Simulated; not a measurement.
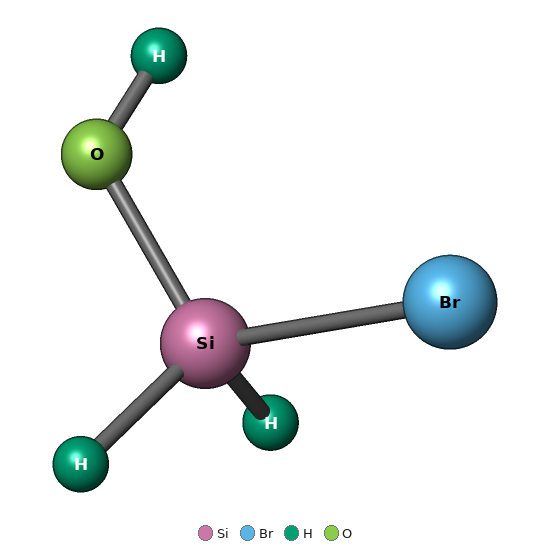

Harmonic vibrations computed with RKS PBE0-D4/def2-TZVP at a stationary point of the same level.

### How many imaginary frequencies does it have?

A minimum: no imaginary frequency, and the lowest mode lies at 184 cm⁻¹.

### List the wavenumbers.

12 modes: 184, 272, 428, 591, 718, 835, 891, 925, 966, 2243, 2286, 3920 cm⁻¹.

Cost: a run of the PBE0-D4/def2-TZVP vibrational analysis behind this (6 atoms in its input) needed 36 s of wall time on 4 threads of Arm Neoverse V2. The host was shared, so the time is rough. The program was a development build.
